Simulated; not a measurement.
Geometry relaxation, with input and output: CH8BNO2Si

System: CH8BNO2Si.
Method: UKS BHLYP-D4/STO-3G.

It belongs to a series of runs on one base structure; here: start relaxed.

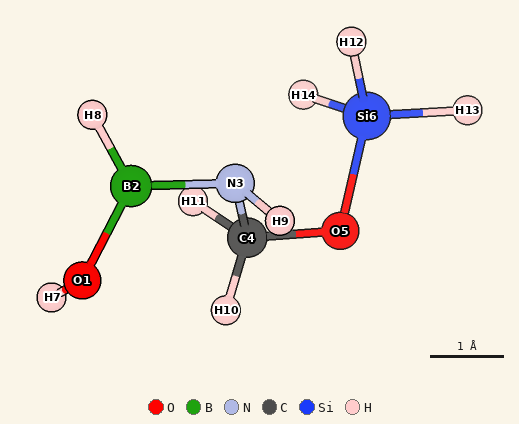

**Figure 1.** The structure as given in the input (ball-and-stick view, seen at a tilt; atoms are numbered from 1 in the order of the input).

## Input file
```yaml
crystal:
  periodic: [false, false, false]
  atoms:
    - { symbol: O, position_ang: [1.1167, -2.9132, -0.2264] }
    - { symbol: B, position_ang: [0.2094, -2.0202, 0.5863] }
    - { symbol: "N", position_ang: [0.4496, -0.5136, 0.6786] }
    - { symbol: C, position_ang: [0.3965, 0.1408, -0.6201] }
    - { symbol: O, position_ang: [0.547, 1.5114, -0.5231] }
    - { symbol: Si, position_ang: [-0.8497, 2.3024, 0.1825] }
    - { symbol: H, position_ang: [0.6467, -2.8916, -1.1171] }
    - { symbol: H, position_ang: [-0.617, -2.4844, 1.2176] }
    - { symbol: H, position_ang: [1.4805, -0.3821, 1.0382] }
    - { symbol: H, position_ang: [1.0842, -0.2685, -1.3022] }
    - { symbol: H, position_ang: [-0.686, -0.098, -1.0438] }
    - { symbol: H, position_ang: [-1.12, 1.7219, 1.5244] }
    - { symbol: H, position_ang: [-0.6347, 3.7518, 0.3172] }
    - { symbol: H, position_ang: [-2.0363, 2.114, -0.6831] }
magnetization:
  spin_polarized: true
basis:
  gaussian: { orbitals: STO-3G }
hamiltonian:
  xc: bhlyp
  dispersion: d4
relax:
  f_tol: 0.02
  max_steps: 40
```

Launched with:
```bash
dft run input.yaml --threads 1 --pin off --max-ram 2048MiB --backend cpu --events-out ev --progress --plain --runs-dir out
```

## The program's output
```
Error: YAML parse error: error: line 23 column 7: hamiltonian.xc: unknown variant `bhlyp`, expected one of `lda`, `lda-pw`, `pw92`, `pbe`, `pbesol`, `rpbe`, `revpbe`, `blyp`, `pbe0`, `revpbe0`, `b3lyp`, `b3lyp5`, `hse06`, `wpbeh`, `hiss`, `lc_wpbe`, `cam_b3lyp`, `hf`, `r2scan`, `r2scanh`, `r2scan0`, `r2scan50`
  --> <input>:23:7
   |
21 |   gaussian: { orbitals: STO-3G }
22 | hamiltonian:
23 |   xc: bhlyp
   |       ^ hamiltonian.xc: unknown variant `bhlyp`, expected one of `lda`, `lda-pw`, `pw92`, `pbe`, `pbesol`, `rpbe`, `revpbe`, `blyp`, `pbe0`, `revpbe0`, `b3lyp`, `b3lyp5`, `hse06`, `wpbeh`, `hiss`, `lc_wpbe`, `cam_b3lyp`, `hf`, `r2scan`, `r2scanh`, `r2scan0`, `r2scan50`
24 |   dispersion: d4
25 | relax:
   |
```

## What the run reported

| quantity | value |
| --- | --- |
| outcome | refused by the program |
| hardware | 1 CPU thread, shared host |

## What went wrong

The program refused the input: “YAML parse error: error: line 23 column 7: hamiltonian.xc: unknown variant `bhlyp`, expected one of `lda`, `lda-pw`, `pw92`, `pbe`, `pbesol`, `rpbe`, `revpbe`, `blyp`, `pbe0`, `revpbe0`, `b3lyp`, `b3lyp5`, `hse06`, `wpbeh`, `hiss`, `lc_wpbe`, `cam_b3lyp`, `hf`, `r2scan`, `r2scanh`, `r2scan0`, `r2scan50` --> …”

Timing: the BHLYP-D4/STO-3G relaxation behind this (14 atoms in its input) lasted 0.5 s of wall time on one thread (processor not recorded). The program was a development build.
